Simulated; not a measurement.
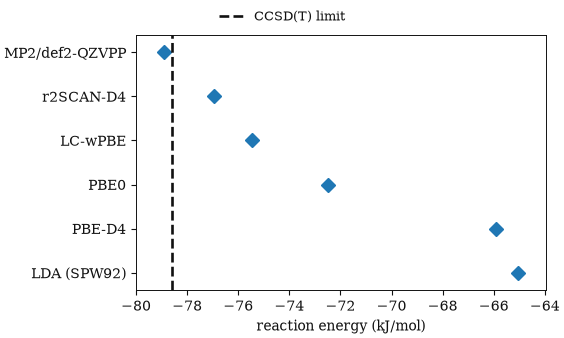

Electronic reaction energy of C₃H₈Si ([SiH3]C1CC1) + AlBH₄O (O[BH][AlH2]) → AlBSiH₆O ([AlH2][BH]O[SiH3]) + C₃H₆ (C1CC1) (SMILES in brackets) at several levels (functionals in def2-TZVPP unless a basis is named), isolated molecules at PBE0-D4 triple-zeta geometries, minima by their frequencies, no zero-point or thermal terms. The line is frozen-core CCSD(T) at the basis limit (MP2 extrapolated from triple and quadruple zeta, plus CCSD(T) less MP2 in a smaller set). No dispersion term is added to LC-wPBE and PBE0. The distance of MP2/def2-QZVPP to the limit includes basis error.

> What range do the values span, the line included?

From −78.9 kJ/mol (MP2/def2-QZVPP) to −65.1 kJ/mol (LDA (SPW92)).

> Give the values.

```tsv
level	kJ/mol	less CCSD(T) limit
MP2/def2-QZVPP	−78.9	−0.3
r2SCAN-D4	−77.0	1.6
LC-wPBE	−75.5	3.2
PBE0	−72.5	6.1
PBE-D4	−65.9	12.7
LDA (SPW92)	−65.1	13.5
CCSD(T) limit	−78.6	0.0
```

Note: one conformer of each flexible molecule.
